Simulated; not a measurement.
```sh
dft run in.yaml --threads 2 --pin off --events-out ev --progress --plain --max-ram 4352MiB
```

```yaml
crystal:
  periodic: [false, false, false]
  atoms:
    - {symbol: C, position_ang: [-0.576912, 0.472730, -0.563884]}
    - {symbol: C, position_ang: [0.891045, -0.912077, 0.430279]}
    - {symbol: F, position_ang: [1.910467, -0.375947, 0.137825]}
    - {symbol: H, position_ang: [-0.355356, 0.566180, 0.522722]}
    - {symbol: H, position_ang: [-0.130374, 1.315904, -1.091187]}
    - {symbol: H, position_ang: [-1.670002, 0.432344, -0.601013]}
    - {symbol: H, position_ang: [-0.263207, -0.472617, -1.060315]}
basis:
  gaussian: {orbitals: def2-TZVPP}
total_charge: 1
hamiltonian: {xc: r2scan, dispersion: d4}
```

Describe the molecule in this file.

The species is C2H4F(+). Judged by distances it falls into 2 fragments: CH4, CF. This geometry has Cs symmetry. Coordination: 1 C tetrahedral.

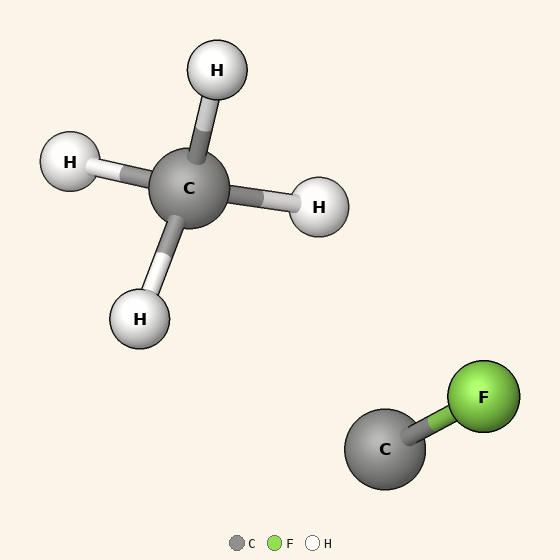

Run time: the r2SCAN-D4/def2-TZVPP run behind this (7 atoms in its input) needed 2.1 s of wall time on 2 threads of Arm Neoverse V1. The host was shared, and the program was a development build.
